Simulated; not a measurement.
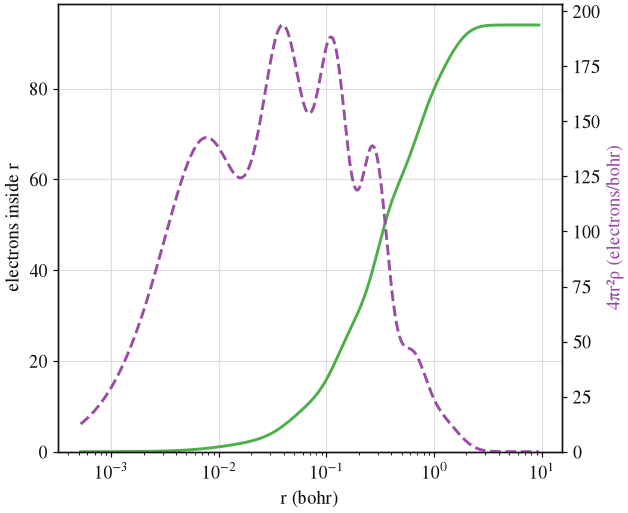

The Bk³⁺ ion in the configuration [Rn] 5f8 (high spin). All numbers are computed, not measured: scalar-relativistic Kohn-Sham, exchange-only LDA, spin-polarised, spherical densities, finite nucleus (the in-house radial solver).

```
Z 97
configuration [Rn] 5f8 7s0 6d0 7p0 6f0
relativity scalar-relativistic
functional lda,
spin polarised
nucleus finite rms 5.8153 fm
c 137.035999084
```

The run was one of a batch (task.json lists them), launched with:
```bash
python run_ks.py task.json out
```

The plot shows the number of electrons inside radius r (solid) and the radial density 4πr²ρ (dashed).

What does the plot show?

The count levels off at 94 electrons. Half of them lie within 0.321 bohr, 90 % within 1.24 bohr and 99 % within 2.33 bohr. The radial density has minima at 0.0158, 0.0694 and 0.193 bohr, where the count stands at 1.8, 10.8 and 30.3; these part the shells that the density resolves.

Cost: the run behind this took 0.48 s on one thread (processor not recorded).
